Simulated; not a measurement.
Single-point calculation, with input and output: LuTe

- system: LuTe (2 atoms in the cell)
- method: DFT PBEsol, spin-orbit coupling, plane waves, PAW

It belongs to a series of runs on one base structure; here: spin-orbit coupling: topological invariants. Figures and captions count atoms from 1; the log counts them from 0 in places.

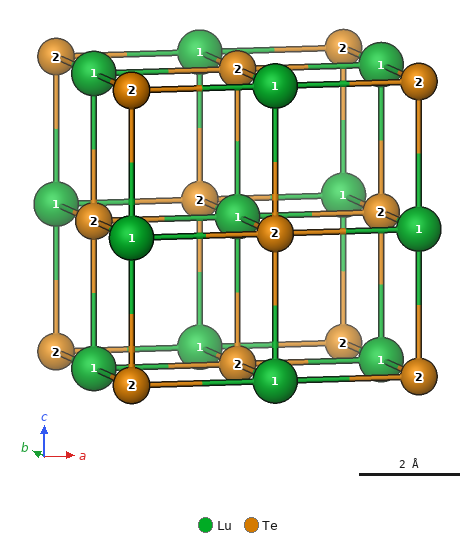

*The structure (ball-and-stick view of the cell 4 times as large as that of the calculation, set on its symmetry axes, seen slightly off an axis; atoms are numbered from 1 in the order of the input). An atom can appear more than once, as a periodic image.*

**Input**
```yaml
crystal:
  lattice:
    - [0.0, 2.9804994433, 2.9804994433]
    - [2.9804994433, 0.0, 2.9804994433]
    - [2.9804994433, 2.9804994433, 0.0]
  atoms:
    - { symbol: Lu, position: [0.5, 0.5, 0.5] }
    - { symbol: Te, position: [0.0, 0.0, 0.0] }
basis:
  ecutwfc: 420
  ecutrho_ratio: 4
kpoints:
  mp_grid: { grid: [6, 6, 6] }
hamiltonian:
  xc: pbesol
scf:
  occupations: { method: gaussian, width: 0.05 }
output:
  forces: true
  stress: true
  eigenvalues: true
  populations: true
  hubbard: { sites: [{ species: Lu, l: f }] }
  topological_invariants: true
magnetization:
  noncollinear: true
  spin_orbit: true
```

Run as:
```bash
dft run input.yaml --threads 4 --pin off --max-ram 9216MiB --backend cpu --events-out ev --progress --plain --runs-dir out
```

**Output**
```
Lu: projections on atomic orbitals take those of the free atom [Kr 4d10] 4f14 5s2 5p6 5d1 6s2, of charge +0.00 (hamiltonian.pseudopotentials.projection_atoms); the dataset's partial waves leave at most 6.8e-7 of an orbital's norm unspanned inside its sphere
band count auto-derived: 62 (N_el = 41.0; filled up to band 41; 50 without output.topological_invariants, output.pair_interaction, output.eigenstates.de_dk, output.active_space.bands or, under a hybrid functional, output.transmission)
Engine: dft, x86_64-unknown-linux-gnu
Pseudopotentials: kind: paw_fr
Pseudopotential: Lu, paw_fr, valence charge 25, recommended cutoff 420 eV (normal), Lu.paw#standard-fr
Pseudopotential: Te, paw_fr, valence charge 16, recommended cutoff 420 eV (normal), Te.paw#standard-fr
Functional definition: PBEsol
  exchange = pbesol_x
  correlation = pbesol_c
non-collinear run that drives no moment, with spin-orbit: no starting moment large enough to seed its density (crystal.atoms[].spin), no starting occupations that ask for one, no magnetisation constraint and no magnetic field, so the semilocal B_xc is pinned to zero
Crystal: 2 atoms, lattice volume = 52.954 Å³
Basis set: ecut = 420 eV, 1037 PW (Γ), exchange–correlation on 60×60×60 points (8 copies of the dense FFT grid, shifted against one another)
Bands: 62, of which v1, the nominal top of the filled ones, is band 41 counted from 1 (40 counted from 0)
Symmetry: 48 space group operations + 48 with time reversal
Magnetic group: BNS 225.117 (UNI 1619), of the structure as read, at distance tolerance 3.8e-5 Å
k-points: 16 of 216
Projection manifold: j_resolved (fully-relativistic pseudo-atomic orbitals)
Non-local potential: Lu, projectors of the file, l = 0: 3, l = 1: 4, l = 2: 4, l = 3: 6
Non-local potential: Te, projectors of the file, l = 0: 2, l = 1: 4, l = 2: 4, l = 3: 4
PAW form: soft (Blöchl's): semilocal exchange-correlation on the pseudo side does not see the compensation charge
PAW frozen core: Lu, regenerated for the run's functional, and the local potential with it (the file was generated under x = pbe(κ = 0.804, μ = 0.2195149727645171), c = pbe(β = 0.06672455060314922))
PAW frozen core: Te, regenerated for the run's functional, and the local potential with it (the file was generated under x = pbe(κ = 0.804, μ = 0.2195149727645171), c = pbe(β = 0.06672455060314922))
PAW one-centre angular grid: Lu, 590 points (default); XC on 64 Gauss nodes
PAW one-centre angular grid: Te, 590 points (default); XC on 64 Gauss nodes
Initial density: superposition of atomic densities (chi_scale 0.1, normalization cell, long waves kept (reshape's long-wave potential 0.00 eV rms))
Initial wavefunctions: pseudopotential atomic-orbital guess
Functional: x = pbesol(κ = 0.804, μ = 0.12345679012345678), c = pbesol(β = 0.046)
SCF iter   1: F=—  HF=-21535.608828 eV  |F-HF|=—  |Δ(HF+E_count)|=         —  Δρ=5.54e-2  dr2=2.72e0  dr2_m=0.00e0 (ungated)  ethr=3.10e-3  |M|=0.00e0 ∫|m|=0.00e0 μB  |m|>n=0.0e0 m-floor=0.0e0 τ_xc=0.0e0  β_m=0.30  ⟨swp⟩=8.4  Hψ=3106  notcnv=0  defer=76
preconditioner: auto → Kerker (q_TF=auto, 2.614 Å⁻¹)  [metal: Δε(μ)=0.027 eV  Ē_g=12.794 eV  σ=0.050 eV  W_gap=0.30  n_scr=14 (ndim 8)  ℏωp=24.5 eV  f_vac=0.000  D(μ)=3.78/eV (n_scr^D=50)]
spin=Noncollinear: Kerker preconditioning applied to the charge; magnetization (m_x, m_y, m_z) channels mix plain (no charge-response kernel on spin).
SCF iter   2: F=—  HF=-21535.088639 eV  |F-HF|=—  |Δ(HF+E_count)|=   5.20e-1  Δρ=3.71e-2  dr2=1.29e0  dr2_m=0.00e0 (ungated)  ethr=3.10e-3  |M|=0.00e0 ∫|m|=0.00e0 μB  |m|>n=0.0e0 m-floor=0.0e0 τ_xc=0.0e0  β_m=0.52  ⟨swp⟩=3.1  Hψ=876  notcnv=0  defer=218
preconditioner: auto → none  [insulator: Δε(μ)=0.050 eV  Ē_g=12.195 eV  σ=0.050 eV  W_gap=0.51  n_scr=14 (ndim 8)  ℏωp=24.5 eV  f_vac=0.000  D(μ)=3.22/eV (n_scr^D=26)  ε∞_Penn≈5.0]
SCF iter   3: F=—  HF=-21534.633492 eV  |F-HF|=—  |Δ(HF+E_count)|=   4.55e-1  Δρ=8.16e-3  dr2=2.95e-2  dr2_m=0.00e0 (ungated)  ethr=3.10e-3  |M|=0.00e0 ∫|m|=0.00e0 μB  |m|>n=0.0e0 m-floor=0.0e0 τ_xc=0.0e0  β_m=0.45  ⟨swp⟩=3.7  Hψ=979  notcnv=0  defer=214
SCF iter   4: F=—  HF=-21534.599586 eV  |F-HF|=—  |Δ(HF+E_count)|=   3.39e-2  Δρ=3.87e-3  dr2=3.46e-3  dr2_m=0.00e0 (ungated)  ethr=7.19e-5  |M|=0.00e0 ∫|m|=0.00e0 μB  |m|>n=0.0e0 m-floor=0.0e0 τ_xc=0.0e0  β_m=0.70  ⟨swp⟩=3.0  Hψ=1314  notcnv=0  defer=214
SCF iter   5: F=—  HF=-21534.609716 eV  |F-HF|=—  |Δ(HF+E_count)|=   1.01e-2  Δρ=1.38e-3  dr2=1.24e-3  dr2_m=0.00e0 (ungated)  ethr=8.43e-6  |M|=0.00e0 ∫|m|=0.00e0 μB  |m|>n=0.0e0 m-floor=0.0e0 τ_xc=0.0e0  β_m=0.74  ⟨swp⟩=2.9  Hψ=906  notcnv=0  defer=214
SCF iter   6: F=—  HF=-21534.608758 eV  |F-HF|=—  |Δ(HF+E_count)|=   9.57e-4  Δρ=2.79e-4  dr2=1.36e-5  dr2_m=0.00e0 (ungated)  ethr=3.02e-6  |M|=0.00e0 ∫|m|=0.00e0 μB  |m|>n=0.0e0 m-floor=0.0e0 τ_xc=0.0e0  β_m=0.72  ⟨swp⟩=2.8  Hψ=806  notcnv=0  defer=214
SCF iter   7: F=—  HF=-21534.608764 eV  |F-HF|=—  |Δ(HF+E_count)|=   5.74e-6  Δρ=8.79e-5  dr2=1.42e-6  dr2_m=0.00e0 (ungated)  ethr=3.32e-8  |M|=0.00e0 ∫|m|=0.00e0 μB  |m|>n=0.0e0 m-floor=0.0e0 τ_xc=0.0e0  β_m=0.84  ⟨swp⟩=3.0  Hψ=1003  notcnv=0  defer=214
SCF iter   8: F=-21534.608764 eV  HF=-21534.608764 eV  |F-HF|=6.11e-9  |Δ(HF+E_count)|=   5.11e-7  Δρ=6.89e-6  dr2=1.59e-8  dr2_m=0.00e0 (ungated)  ethr=2.44e-10  |M|=0.00e0 ∫|m|=0.00e0 μB  |m|>n=0.0e0 m-floor=0.0e0 τ_xc=0.0e0  ⟨swp⟩=14.1  Hψ=4059  notcnv=0
Converged-ψ floor refinement (derivative, response, wavefunction or occupation consumer): ⟨swp⟩=8.1  Hψ=4300  notcnv=0
SCF 1 converged in 8 iterations: F = -21534.608764 eV  dr2 = 1.59e-8
  greatest PAW one-centre occupation: 0.998 electrons in one spin orbital (limit 2), on the Te atom at site 1 (counted from 0), in its partial waves of l = 2
```

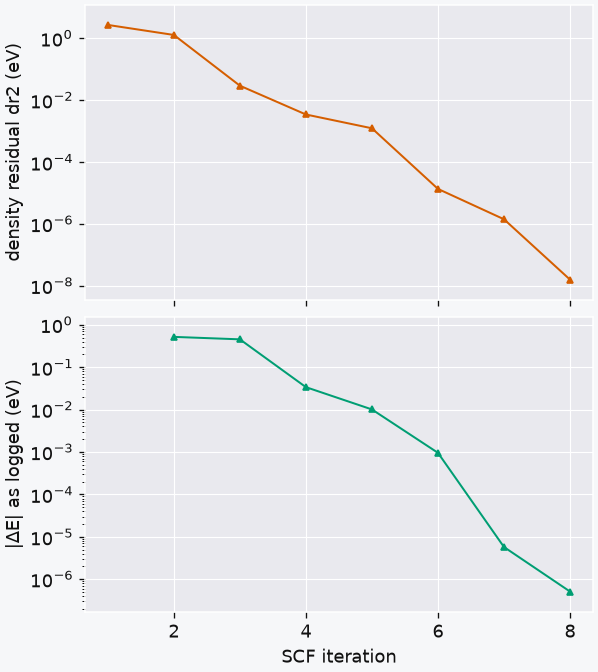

*Convergence of the self-consistent field: density residual dr2 and size of the energy change against the SCF iteration.*

The residual falls at every step.

```
SCF converged after 8 iterations
Magnetization: |M| = 0.0000 μB,  M = (+0.0000, +0.0000, +0.0000) μB
Absolute magnetization: 0.0000 μB (∫|m|)
  site 0: m = (+0.0000, +0.0000, +0.0000) μB, |m| = 0.0000 μB  (R = 1.23 Å)
  site 1: m = (+0.0000, +0.0000, +0.0000) μB, |m| = 0.0000 μB  (R = 1.23 Å)
Free energy (F): -21534.608764 eV
Harris-Foulkes:  -21534.608764 eV  (|F-HF|=6.11e-9)
Internal energy: -21534.606616 eV  (E = F + TS)
E sigma→0 (E₀):  -21534.607690 eV
Entropy (-TS):   -0.002147 eV (-1.074 meV/atom)
Fermi energy:    14.894894 eV
--- Per-component energies (eV) ---
  E_band       = -194.969932
  E_kinetic    = 604.331169
  E_local      = -7884.800555  (includes V_loc(G=0)·N_el)
  E_nonlocal   = 274.354232
  E_hartree    = 3604.190486
  E_xc         = -341.840415
  E_vxc        = -364.433995  (∫ρ·V_xc dr)
  E_paw        = -11860.745072  (= ΣΔE_a)
  E_vpaw       = -32.787959  (= ΣTr[D̂ρ^β])
  E_aug_tail   = -0.000115  (compensation charges beyond the density's cutoff)
  E_ewald      = -5931.671631
  E_core_change = 1.575284  (= ΣΔE_core)
  E_smearing   = -0.002147  (= −TS)
  E_closure    = 0.000000  (closes the sum)
  Σ components = -21534.608764   (vs F -21534.608764, Δ=0.00e0)
--- Forces (eV/Å), atoms counted from 1 ---
  atom   1  Lu     0.00000000    -0.00000000     0.00000000
  atom   2  Te     0.00000000    -0.00000000     0.00000000
  max |Σ_I F_I| component: 3.50e-28 eV/Å
--- Stress (GPa, compression-positive) ---
       -0.502161       0.000000      -0.000000
        0.000000      -0.502161      -0.000000
       -0.000000       0.000000      -0.502161
  P = ⅓ Tr σ = -0.5022 GPa (-5.022 kbar)
--- Band table (eV; the first three rows and the last of 16) ---
  k-point 0: bands = ["-42.4525", "-42.4525", "-23.9361", "-23.9361", "-23.9361", "-23.9361", "-22.4768", "-22.4768", "-22.4768", "-22.4768", "-22.4578", "-22.4578", "-18.1865", "-18.1865", "-11.3235", "-11.3235", "-11.3235", "-11.3235", "1.0576", "1.0576", "7.8818", "7.8818", "7.8818", "7.8818", "7.9187", "7.9187", "9.3013", "9.3013", "9.4130", "9.4130", "9.4130", "9.4130", "9.4373", "9.4373", "12.0676", "12.0676", "13.1245", "13.1245", "13.1245", "13.1245", "14.5930", "14.5930", "14.5930", "14.5930", "14.7698", "14.7698", "15.4172", "15.4172", "15.4172", "15.4172", "15.9721", "15.9721", "20.2939", "20.2939", "24.1059", "24.1059", "25.5809", "25.5809", "25.5809", "25.5809", "26.2962", "26.2962"]
  k-point 1: bands = ["-42.4521", "-42.4521", "-23.9362", "-23.9362", "-23.9359", "-23.9359", "-22.4776", "-22.4776", "-22.4766", "-22.4766", "-22.4575", "-22.4575", "-18.1888", "-18.1888", "-11.3446", "-11.3446", "-11.3236", "-11.3236", "1.3372", "1.3372", "7.8815", "7.8815", "7.8867", "7.8867", "7.9183", "7.9183", "9.2857", "9.2857", "9.4060", "9.4060", "9.4135", "9.4135", "9.4380", "9.4380", "10.8377", "10.8377", "11.7629", "11.7629", "12.1387", "12.1387", "14.8806", "14.8806", "15.1044", "15.1044", "15.1608", "15.1608", "16.5881", "16.5881", "16.7561", "16.7561", "17.7787", "17.7787", "21.1958", "21.1958", "22.5266", "22.5266", "23.5463", "23.5463", "23.9717", "23.9717", "26.5900", "26.5900"]
  k-point 2: bands = ["-42.4512", "-42.4512", "-23.9364", "-23.9364", "-23.9357", "-23.9357", "-22.4793", "-22.4793", "-22.4763", "-22.4763", "-22.4568", "-22.4568", "-18.1935", "-18.1935", "-11.3860", "-11.3860", "-11.3238", "-11.3238", "2.0068", "2.0068", "7.8784", "7.8784", "7.8988", "7.8988", "7.9178", "7.9178", "8.6296", "8.6296", "9.4047", "9.4047", "9.4204", "9.4204", "9.4410", "9.4410", "9.5016", "9.5016", "10.7431", "10.7431", "11.1216", "11.1216", "15.3537", "15.3537", "16.1307", "16.1307", "16.1328", "16.1328", "18.3645", "18.3645", "18.8287", "18.8287", "18.9783", "18.9783", "21.2471", "21.2471", "21.6433", "21.6433", "21.7174", "21.7174", "24.1977", "24.1977", "25.8891", "25.8891"]
  k-point 15: bands = ["-42.4504", "-42.4504", "-23.9356", "-23.9356", "-23.9345", "-23.9345", "-22.4768", "-22.4768", "-22.4752", "-22.4752", "-22.4559", "-22.4559", "-18.2050", "-18.2050", "-11.3947", "-11.3947", "-11.3684", "-11.3684", "2.3329", "2.3329", "7.8909", "7.8909", "7.9058", "7.9058", "7.9153", "7.9153", "9.2645", "9.2645", "9.3922", "9.3922", "9.4256", "9.4256", "9.4324", "9.4324", "9.5056", "9.5056", "10.0861", "10.0861", "10.4653", "10.4653", "14.5802", "14.5802", "15.7469", "15.7469", "16.9938", "16.9938", "17.7010", "17.7010", "18.0573", "18.0573", "19.4208", "19.4208", "22.2791", "22.2791", "22.8274", "22.8274", "23.3945", "23.3945", "25.3996", "25.3996", "26.1914", "26.1914"]
--- Löwdin populations: 2 sites ---
  site symbol       q [e]
     0     Lu     24.9839
     1     Te     15.9326
  spilling = 0.002036 (of n_electrons = 41.000000)
--- Occupation matrices: 1 shell (Löwdin-built; ε = 2.00e-2, provisional) ---
  Lu0 f_4F: site group Oh (m-3m)
  Lu0 f_4F spinor Tr n = 13.9931  λ = 0.999 0.999 0.999 0.999 0.999 0.999 1.000 1.000 1.000 1.000 1.000 1.000 1.000 1.000  [14× z3 0.14 (T1u 0.43) G3/2u(0.57)]
  Tr n, λ and their labels are of the run-group-symmetrised matrices; stabiliser: 96 of 96 elements of G0×{1,Θ} (closed), max defect 8.7e-15 at τ = 4.2e-3
--- Topological invariants of the lowest 41 bands, as many as the electrons (of this functional, at the state reached) ---
  no Z2 indices: the filled and the empty bands touch
  bands 41 and 42 are not found separated in these cells of the mesh, within one of each symmetry-equivalent set of those that the search began with, neighbours on one line: 28
    smallest gap kept 0 eV, known to 5.7e-4 eV, at k = (0.3333, 0.3333, 0.5000) in reciprocal vectors, cells: 28
  smallest direct gap kept (no minimum is searched for): 0 eV, known to 5.7e-4 eV, at k = (0.0000, 0.0000, 0.0000) in reciprocal vectors
  plane       ν
  k1 = 0      –   in a cell that reaches it, or an image of one, bands 41 and 42 touch: smallest gap kept 0 eV, known to 5.7e-4 eV, at k = (0.0000, 0.0000, 0.0000) in reciprocal vectors
  k1 = 1/2    –   in a cell that reaches it, or an image of one, bands 41 and 42 touch: smallest gap kept 0 eV, known to 5.7e-4 eV, at k = (0.0000, 0.0000, 0.5000) in reciprocal vectors
  k2 = 0      –   in a cell that reaches it, or an image of one, bands 41 and 42 touch: smallest gap kept 0 eV, known to 5.7e-4 eV, at k = (0.0000, 0.0000, 0.0000) in reciprocal vectors
  k2 = 1/2    –   in a cell that reaches it, or an image of one, bands 41 and 42 touch: smallest gap kept 0 eV, known to 5.7e-4 eV, at k = (0.0000, 0.0000, 0.5000) in reciprocal vectors
  k3 = 0      –   in a cell that reaches it, or an image of one, bands 41 and 42 touch: smallest gap kept 0 eV, known to 5.7e-4 eV, at k = (0.0000, 0.0000, 0.0000) in reciprocal vectors
  k3 = 1/2    –   in a cell that reaches it, or an image of one, bands 41 and 42 touch: smallest gap kept 0 eV, known to 5.7e-4 eV, at k = (0.0000, 0.0000, 0.5000) in reciprocal vectors
```

**File populations.tsv**
```
# site	symbol	l	j	q
# orbitals = lowdin
# n_electrons = 41.000000
# spilling = 0.002036
# projection_atom_Lu: [Kr 4d10] 4f14 5s2 5p6 5d1 6s2
0	Lu	0_5S	0.5	1.989925
0	Lu	0_6S	0.5	0.485352
0	Lu	1_5P	0.5	1.998327
0	Lu	1_5P	1.5	3.994349
0	Lu	2_5D	1.5	1.067261
0	Lu	2_5D	2.5	1.455649
0	Lu	3_4F	2.5	5.997804
0	Lu	3_4F	3.5	7.995281
1	Te	0_5S	0.5	1.568020
1	Te	1_5P	0.5	1.502026
1	Te	1_5P	1.5	2.868363
1	Te	2_4D	1.5	3.997705
1	Te	2_4D	2.5	5.996459
```

**Summary**

- outcome: converged
- space group (tolerance 0.01 Å): Fm-3m (225)
- electrons treated: 41
- free energy: −21534.6088 eV
- Fermi energy: 14.895 eV
- gap on the k-point mesh: none (metallic)
- net moment of the cell: 0.00 μB
- integrated absolute moment: 0.00 μB
- pressure: −0.50 GPa
- largest force (length of the vector): under 0.001 eV/Å
- hardware: 4 threads of Intel Xeon @ 2.50GHz (Skylake/Cascade Lake), 12 GiB of memory available, shared host
- wall time: 8.1 s (CPU time 26 s)
- peak memory: 0.73 GiB
